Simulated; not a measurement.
## Molecular dynamics of SiH5ClO (part 1 of 3)

SiH5ClO, computed with RKS LDA/def2-SVP.

It belongs to a series of runs on one base structure; here: dynamics from the highest image of the converged band.

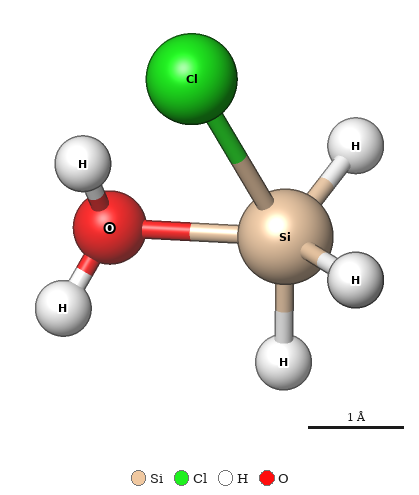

**Figure 1.** The structure as given in the input (ball-and-stick view, seen at a tilt).

## Results in brief

| quantity | value |
| --- | --- |
| outcome | finished |
| mean temperature over the second half | 570 K |
| trajectory | 200 steps, 100 fs |
| ensemble | nve |
| temperature in the input | 100.0 K |
| time step | 0.5 fs |
| potential energy (last step) | −22433.2483 eV |
| mean-field energy (last step) | −22433.2483 eV |
| largest force (length of the vector) (last step) | 0.874 eV/Å |
| hardware | 1 thread of Arm Neoverse V1, 24 GiB of memory available, shared host |
| wall time | 4.1 min |
| peak memory | 0.14 GiB |

So short a trajectory is not equilibrated.

## The input
```yaml
crystal:
  periodic: [false, false, false]
  atoms:
    - { symbol: Si, position_ang: [-0.184484, 0.079651, -0.065177] }
    - { symbol: Cl, position_ang: [0.052975, 0.601584, 2.232459] }
    - { symbol: H, position_ang: [1.186721, -0.538771, 0.02204] }
    - { symbol: H, position_ang: [-0.219968, 1.499552, -0.533469] }
    - { symbol: H, position_ang: [-0.750715, -0.737424, -1.231136] }
    - { symbol: O, position_ang: [-1.88829, -0.274553, 0.744753] }
    - { symbol: H, position_ang: [-2.270748, -1.162702, 0.575728] }
    - { symbol: H, position_ang: [-1.58249, -0.097036, 1.722504] }
basis:
  gaussian: { orbitals: def2-SVP }
hamiltonian:
  xc: lda
md:
  timestep: 0.5
  n_steps: 200
  ensemble: nve
  temperature: 100.0
  initial_velocities: maxwell_boltzmann
  seed: 2350
```

Launched with:
```bash
dft run input.yaml --threads 1 --pin off --max-ram 2048MiB --backend cpu --events-out ev --progress --plain --runs-dir out
```

## The program's output
```
Engine: dft, aarch64-unknown-linux-gnu
Functional definition: SPW92
  exchange = slater_x
  correlation = pw_c
824 factors; their error is unknown
mean field evaluation 1: about -22429.2764 eV, gradient 4.4e1 eV
mean field evaluation 2: about -22419.6857 eV, gradient 8.6e1 eV
mean field evaluation 4: about -22432.8662 eV, gradient 3.6e0 eV
mean field evaluation 8: about -22432.9025 eV, gradient 4.2e-2 eV
mean field evaluation 16: about -22432.8517 eV, gradient 4.1e-5 eV
mean field -22432.85168122 eV, -824.3920937517 hartree, gradient 4.1e-5 eV, S^2 0.000000; 0 other end points of the search recorded, 0 dependent functions left out
the calculation of the forces begins
reference -22432.85170964 eV, -824.3920947961 hartree; 22, 22 occupied and 53, 53 virtual orbitals, 824 factors
md step     0: t =     0.00 fs  T =   100.0 K  F+E_penalty+E_count = -22432.85168122 eV  E_kin = 0.077556 eV  conserved = -22432.77412522 eV  (24 SCF iters)
these checks for a lower state are left out or cut short: starts, cluster_reference, orbital_swaps, neighbouring_geometries, increment
824 factors; their error is unknown
mean field -22432.85075643 eV, -824.3920597666 hartree, gradient 1.5e-5 eV, S^2 0.000000; 0 other end points of the search recorded, 0 dependent functions left out
the calculation of the forces begins
reference -22432.85078488 eV, -824.3920608119 hartree; 22, 22 occupied and 53, 53 virtual orbitals, 824 factors
md step     1: t =     0.50 fs  T =    98.8 K  F+E_penalty+E_count = -22432.85075643 eV  E_kin = 0.076638 eV  conserved = -22432.77411889 eV  (28 SCF iters)
[... from here on the SCF iterations and repeated set-up lines of each step are left out, up to the last step ...]
md step     2: t =     1.00 fs  T =    95.4 K  F+E_penalty+E_count = -22432.84807019 eV  E_kin = 0.073971 eV  conserved = -22432.77409908 eV  (28 SCF iters)
md step     3: t =     1.50 fs  T =    90.1 K  F+E_penalty+E_count = -22432.84393381 eV  E_kin = 0.069863 eV  conserved = -22432.77407099 eV  (28 SCF iters)
md step     4: t =     2.00 fs  T =    83.5 K  F+E_penalty+E_count = -22432.83879220 eV  E_kin = 0.064752 eV  conserved = -22432.77403980 eV  (28 SCF iters)
md step     5: t =     2.50 fs  T =    76.2 K  F+E_penalty+E_count = -22432.83314032 eV  E_kin = 0.059130 eV  conserved = -22432.77401057 eV  (28 SCF iters)
md step     6: t =     3.00 fs  T =    68.9 K  F+E_penalty+E_count = -22432.82744344 eV  E_kin = 0.053457 eV  conserved = -22432.77398673 eV  (28 SCF iters)
md step     7: t =     3.50 fs  T =    62.0 K  F+E_penalty+E_count = -22432.82208198 eV  E_kin = 0.048112 eV  conserved = -22432.77396980 eV  (21 SCF iters)
md step     8: t =     4.00 fs  T =    55.9 K  F+E_penalty+E_count = -22432.81732816 eV  E_kin = 0.043369 eV  conserved = -22432.77395921 eV  (21 SCF iters)
md step     9: t =     4.50 fs  T =    50.8 K  F+E_penalty+E_count = -22432.81335278 eV  E_kin = 0.039399 eV  conserved = -22432.77395365 eV  (21 SCF iters)
md step    10: t =     5.00 fs  T =    46.8 K  F+E_penalty+E_count = -22432.81024775 eV  E_kin = 0.036296 eV  conserved = -22432.77395130 eV  (21 SCF iters)
md step    11: t =     5.50 fs  T =    44.0 K  F+E_penalty+E_count = -22432.80805073 eV  E_kin = 0.034099 eV  conserved = -22432.77395168 eV  (21 SCF iters)
md step    12: t =     6.00 fs  T =    42.3 K  F+E_penalty+E_count = -22432.80675490 eV  E_kin = 0.032800 eV  conserved = -22432.77395514 eV  (21 SCF iters)
md step    13: t =     6.50 fs  T =    41.7 K  F+E_penalty+E_count = -22432.80630339 eV  E_kin = 0.032341 eV  conserved = -22432.77396286 eV  (21 SCF iters)
md step    14: t =     7.00 fs  T =    42.0 K  F+E_penalty+E_count = -22432.80657454 eV  E_kin = 0.032600 eV  conserved = -22432.77397496 eV  (21 SCF iters)
md step    15: t =     7.50 fs  T =    43.1 K  F+E_penalty+E_count = -22432.80737837 eV  E_kin = 0.033388 eV  conserved = -22432.77399021 eV  (21 SCF iters)
md step    16: t =     8.00 fs  T =    44.4 K  F+E_penalty+E_count = -22432.80847720 eV  E_kin = 0.034472 eV  conserved = -22432.77400548 eV  (21 SCF iters)
md step    17: t =     8.50 fs  T =    45.9 K  F+E_penalty+E_count = -22432.80963461 eV  E_kin = 0.035618 eV  conserved = -22432.77401641 eV  (28 SCF iters)
md step    18: t =     9.00 fs  T =    47.3 K  F+E_penalty+E_count = -22432.81068016 eV  E_kin = 0.036660 eV  conserved = -22432.77402002 eV  (28 SCF iters)
md step    19: t =     9.50 fs  T =    48.4 K  F+E_penalty+E_count = -22432.81156165 eV  E_kin = 0.037547 eV  conserved = -22432.77401466 eV  (25 SCF iters)
md step    20: t =    10.00 fs  T =    49.5 K  F+E_penalty+E_count = -22432.81236676 eV  E_kin = 0.038365 eV  conserved = -22432.77400180 eV  (28 SCF iters)
md step    21: t =    10.50 fs  T =    50.7 K  F+E_penalty+E_count = -22432.81329893 eV  E_kin = 0.039313 eV  conserved = -22432.77398548 eV  (28 SCF iters)
md step    22: t =    11.00 fs  T =    52.4 K  F+E_penalty+E_count = -22432.81461401 eV  E_kin = 0.040643 eV  conserved = -22432.77397096 eV  (28 SCF iters)
md step    23: t =    11.50 fs  T =    54.9 K  F+E_penalty+E_count = -22432.81653700 eV  E_kin = 0.042574 eV  conserved = -22432.77396286 eV  (28 SCF iters)
md step    24: t =    12.00 fs  T =    58.3 K  F+E_penalty+E_count = -22432.81918596 eV  E_kin = 0.045221 eV  conserved = -22432.77396509 eV  (28 SCF iters)
md step    25: t =    12.50 fs  T =    62.6 K  F+E_penalty+E_count = -22432.82252125 eV  E_kin = 0.048544 eV  conserved = -22432.77397762 eV  (28 SCF iters)
md step    26: t =    13.00 fs  T =    67.5 K  F+E_penalty+E_count = -22432.82634166 eV  E_kin = 0.052344 eV  conserved = -22432.77399813 eV  (27 SCF iters)
md step    27: t =    13.50 fs  T =    72.6 K  F+E_penalty+E_count = -22432.83032176 eV  E_kin = 0.056300 eV  conserved = -22432.77402215 eV  (28 SCF iters)
md step    28: t =    14.00 fs  T =    77.4 K  F+E_penalty+E_count = -22432.83408062 eV  E_kin = 0.060035 eV  conserved = -22432.77404533 eV  (28 SCF iters)
md step    29: t =    14.50 fs  T =    81.5 K  F+E_penalty+E_count = -22432.83725533 eV  E_kin = 0.063192 eV  conserved = -22432.77406301 eV  (28 SCF iters)
md step    30: t =    15.00 fs  T =    84.4 K  F+E_penalty+E_count = -22432.83956314 eV  E_kin = 0.065489 eV  conserved = -22432.77407378 eV  (28 SCF iters)
md step    31: t =    15.50 fs  T =    86.1 K  F+E_penalty+E_count = -22432.84082892 eV  E_kin = 0.066751 eV  conserved = -22432.77407768 eV  (28 SCF iters)
md step    32: t =    16.00 fs  T =    86.3 K  F+E_penalty+E_count = -22432.84098582 eV  E_kin = 0.066909 eV  conserved = -22432.77407652 eV  (28 SCF iters)
md step    33: t =    16.50 fs  T =    85.1 K  F+E_penalty+E_count = -22432.84005593 eV  E_kin = 0.065986 eV  conserved = -22432.77407019 eV  (28 SCF iters)
md step    34: t =    17.00 fs  T =    82.6 K  F+E_penalty+E_count = -22432.83813823 eV  E_kin = 0.064079 eV  conserved = -22432.77405948 eV  (28 SCF iters)
md step    35: t =    17.50 fs  T =    79.1 K  F+E_penalty+E_count = -22432.83540205 eV  E_kin = 0.061358 eV  conserved = -22432.77404394 eV  (28 SCF iters)
md step    36: t =    18.00 fs  T =    74.9 K  F+E_penalty+E_count = -22432.83209241 eV  E_kin = 0.058069 eV  conserved = -22432.77402387 eV  (28 SCF iters)
md step    37: t =    18.50 fs  T =    70.3 K  F+E_penalty+E_count = -22432.82852830 eV  E_kin = 0.054528 eV  conserved = -22432.77400031 eV  (22 SCF iters)
md step    38: t =    19.00 fs  T =    65.9 K  F+E_penalty+E_count = -22432.82508384 eV  E_kin = 0.051108 eV  conserved = -22432.77397599 eV  (25 SCF iters)
md step    39: t =    19.50 fs  T =    62.1 K  F+E_penalty+E_count = -22432.82214471 eV  E_kin = 0.048190 eV  conserved = -22432.77395479 eV  (21 SCF iters)
md step    40: t =    20.00 fs  T =    59.4 K  F+E_penalty+E_count = -22432.82004739 eV  E_kin = 0.046107 eV  conserved = -22432.77394049 eV  (22 SCF iters)
md step    41: t =    20.50 fs  T =    58.1 K  F+E_penalty+E_count = -22432.81901820 eV  E_kin = 0.045082 eV  conserved = -22432.77393593 eV  (22 SCF iters)
md step    42: t =    21.00 fs  T =    58.3 K  F+E_penalty+E_count = -22432.81912932 eV  E_kin = 0.045187 eV  conserved = -22432.77394187 eV  (22 SCF iters)
md step    43: t =    21.50 fs  T =    59.7 K  F+E_penalty+E_count = -22432.82028688 eV  E_kin = 0.046330 eV  conserved = -22432.77395676 eV  (22 SCF iters)
md step    44: t =    22.00 fs  T =    62.2 K  F+E_penalty+E_count = -22432.82225568 eV  E_kin = 0.048279 eV  conserved = -22432.77397709 eV  (21 SCF iters)
md step    45: t =    22.50 fs  T =    65.4 K  F+E_penalty+E_count = -22432.82471446 eV  E_kin = 0.050717 eV  conserved = -22432.77399788 eV  (28 SCF iters)
md step    46: t =    23.00 fs  T =    68.7 K  F+E_penalty+E_count = -22432.82732891 eV  E_kin = 0.053313 eV  conserved = -22432.77401593 eV  (28 SCF iters)
md step    47: t =    23.50 fs  T =    71.9 K  F+E_penalty+E_count = -22432.82981508 eV  E_kin = 0.055787 eV  conserved = -22432.77402797 eV  (28 SCF iters)
md step    48: t =    24.00 fs  T =    74.7 K  F+E_penalty+E_count = -22432.83198485 eV  E_kin = 0.057952 eV  conserved = -22432.77403326 eV  (28 SCF iters)
md step    49: t =    24.50 fs  T =    77.0 K  F+E_penalty+E_count = -22432.83375736 eV  E_kin = 0.059724 eV  conserved = -22432.77403302 eV  (28 SCF iters)
md step    50: t =    25.00 fs  T =    78.8 K  F+E_penalty+E_count = -22432.83514261 eV  E_kin = 0.061114 eV  conserved = -22432.77402862 eV  (28 SCF iters)
md step    51: t =    25.50 fs  T =    80.2 K  F+E_penalty+E_count = -22432.83621471 eV  E_kin = 0.062193 eV  conserved = -22432.77402175 eV  (28 SCF iters)
md step    52: t =    26.00 fs  T =    81.3 K  F+E_penalty+E_count = -22432.83708773 eV  E_kin = 0.063075 eV  conserved = -22432.77401298 eV  (28 SCF iters)
md step    53: t =    26.50 fs  T =    82.4 K  F+E_penalty+E_count = -22432.83790561 eV  E_kin = 0.063903 eV  conserved = -22432.77400233 eV  (28 SCF iters)
md step    54: t =    27.00 fs  T =    83.6 K  F+E_penalty+E_count = -22432.83884072 eV  E_kin = 0.064851 eV  conserved = -22432.77399008 eV  (28 SCF iters)
md step    55: t =    27.50 fs  T =    85.2 K  F+E_penalty+E_count = -22432.84008798 eV  E_kin = 0.066111 eV  conserved = -22432.77397715 eV  (28 SCF iters)
md step    56: t =    28.00 fs  T =    87.5 K  F+E_penalty+E_count = -22432.84184532 eV  E_kin = 0.067878 eV  conserved = -22432.77396708 eV  (28 SCF iters)
md step    57: t =    28.50 fs  T =    90.7 K  F+E_penalty+E_count = -22432.84427093 eV  E_kin = 0.070309 eV  conserved = -22432.77396236 eV  (28 SCF iters)
md step    58: t =    29.00 fs  T =    94.7 K  F+E_penalty+E_count = -22432.84743726 eV  E_kin = 0.073472 eV  conserved = -22432.77396564 eV  (25 SCF iters)
md step    59: t =    29.50 fs  T =    99.7 K  F+E_penalty+E_count = -22432.85129084 eV  E_kin = 0.077313 eV  conserved = -22432.77397779 eV  (28 SCF iters)
md step    60: t =    30.00 fs  T =   105.3 K  F+E_penalty+E_count = -22432.85563905 eV  E_kin = 0.081642 eV  conserved = -22432.77399737 eV  (28 SCF iters)
md step    61: t =    30.50 fs  T =   111.1 K  F+E_penalty+E_count = -22432.86017265 eV  E_kin = 0.086152 eV  conserved = -22432.77402074 eV  (28 SCF iters)
md step    62: t =    31.00 fs  T =   116.7 K  F+E_penalty+E_count = -22432.86452326 eV  E_kin = 0.090480 eV  conserved = -22432.77404337 eV  (28 SCF iters)
md step    63: t =    31.50 fs  T =   121.6 K  F+E_penalty+E_count = -22432.86834002 eV  E_kin = 0.094281 eV  conserved = -22432.77405922 eV  (28 SCF iters)
md step    64: t =    32.00 fs  T =   125.5 K  F+E_penalty+E_count = -22432.87137211 eV  E_kin = 0.097306 eV  conserved = -22432.77406590 eV  (28 SCF iters)
md step    65: t =    32.50 fs  T =   128.2 K  F+E_penalty+E_count = -22432.87352038 eV  E_kin = 0.099459 eV  conserved = -22432.77406119 eV  (28 SCF iters)
md step    66: t =    33.00 fs  T =   130.0 K  F+E_penalty+E_count = -22432.87485709 eV  E_kin = 0.100810 eV  conserved = -22432.77404758 eV  (28 SCF iters)
md step    67: t =    33.50 fs  T =   131.0 K  F+E_penalty+E_count = -22432.87559383 eV  E_kin = 0.101565 eV  conserved = -22432.77402923 eV  (28 SCF iters)
md step    68: t =    34.00 fs  T =   131.5 K  F+E_penalty+E_count = -22432.87601751 eV  E_kin = 0.102007 eV  conserved = -22432.77401069 eV  (28 SCF iters)
md step    69: t =    34.50 fs  T =   132.1 K  F+E_penalty+E_count = -22432.87641660 eV  E_kin = 0.102420 eV  conserved = -22432.77399613 eV  (27 SCF iters)
md step    70: t =    35.00 fs  T =   132.9 K  F+E_penalty+E_count = -22432.87702111 eV  E_kin = 0.103034 eV  conserved = -22432.77398707 eV  (27 SCF iters)
md step    71: t =    35.50 fs  T =   134.1 K  F+E_penalty+E_count = -22432.87797727 eV  E_kin = 0.103994 eV  conserved = -22432.77398292 eV  (27 SCF iters)
md step    72: t =    36.00 fs  T =   135.9 K  F+E_penalty+E_count = -22432.87935471 eV  E_kin = 0.105373 eV  conserved = -22432.77398193 eV  (27 SCF iters)
md step    73: t =    36.50 fs  T =   138.2 K  F+E_penalty+E_count = -22432.88117227 eV  E_kin = 0.107190 eV  conserved = -22432.77398244 eV  (27 SCF iters)
md step    74: t =    37.00 fs  T =   141.1 K  F+E_penalty+E_count = -22432.88342286 eV  E_kin = 0.109439 eV  conserved = -22432.77398392 eV  (27 SCF iters)
md step    75: t =    37.50 fs  T =   144.5 K  F+E_penalty+E_count = -22432.88608354 eV  E_kin = 0.112097 eV  conserved = -22432.77398699 eV  (27 SCF iters)
md step    76: t =    38.00 fs  T =   148.4 K  F+E_penalty+E_count = -22432.88910836 eV  E_kin = 0.115116 eV  conserved = -22432.77399218 eV  (26 SCF iters)
md step    77: t =    38.50 fs  T =   152.7 K  F+E_penalty+E_count = -22432.89241455 eV  E_kin = 0.118415 eV  conserved = -22432.77399961 eV  (25 SCF iters)
md step    78: t =    39.00 fs  T =   157.1 K  F+E_penalty+E_count = -22432.89587595 eV  E_kin = 0.121866 eV  conserved = -22432.77401014 eV  (27 SCF iters)
md step    79: t =    39.50 fs  T =   161.6 K  F+E_penalty+E_count = -22432.89932780 eV  E_kin = 0.125307 eV  conserved = -22432.77402124 eV  (27 SCF iters)
md step    80: t =    40.00 fs  T =   165.8 K  F+E_penalty+E_count = -22432.90259915 eV  E_kin = 0.128569 eV  conserved = -22432.77403000 eV  (27 SCF iters)
md step    81: t =    40.50 fs  T =   169.6 K  F+E_penalty+E_count = -22432.90555821 eV  E_kin = 0.131525 eV  conserved = -22432.77403366 eV  (27 SCF iters)
md step    82: t =    41.00 fs  T =   172.9 K  F+E_penalty+E_count = -22432.90815909 eV  E_kin = 0.134129 eV  conserved = -22432.77402990 eV  (27 SCF iters)
md step    83: t =    41.50 fs  T =   175.9 K  F+E_penalty+E_count = -22432.91047391 eV  E_kin = 0.136455 eV  conserved = -22432.77401864 eV  (27 SCF iters)
md step    84: t =    42.00 fs  T =   178.8 K  F+E_penalty+E_count = -22432.91269239 eV  E_kin = 0.138690 eV  conserved = -22432.77400249 eV  (27 SCF iters)
md step    85: t =    42.50 fs  T =   181.9 K  F+E_penalty+E_count = -22432.91508308 eV  E_kin = 0.141097 eV  conserved = -22432.77398564 eV  (26 SCF iters)
md step    86: t =    43.00 fs  T =   185.6 K  F+E_penalty+E_count = -22432.91792678 eV  E_kin = 0.143954 eV  conserved = -22432.77397248 eV  (27 SCF iters)
md step    87: t =    43.50 fs  T =   190.2 K  F+E_penalty+E_count = -22432.92144516 eV  E_kin = 0.147478 eV  conserved = -22432.77396686 eV  (27 SCF iters)
```
